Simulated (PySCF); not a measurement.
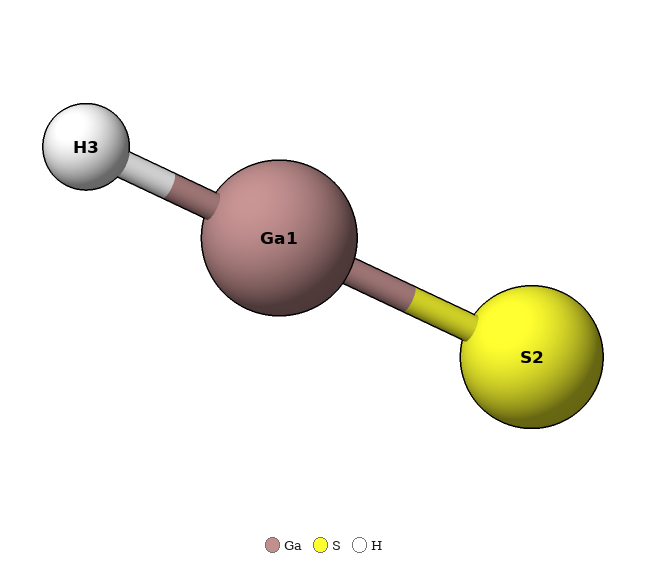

The atoms are numbered. Computed geometry: PBE0-D4/def2-TZVP optimisation. No frequency run is at hand to confirm it as a minimum.

Which atoms are bonded, and how long are the bonds?

```
  bond  length (Å)
Ga1–S2       2.004
Ga1–H3       1.534
```

A run of the PBE0-D4/def2-TZVP relaxation behind this (3 atoms in its input) needed 25 s (wall time) on 4 threads of Arm Neoverse V1. The host was shared with other jobs, which can slow a run.
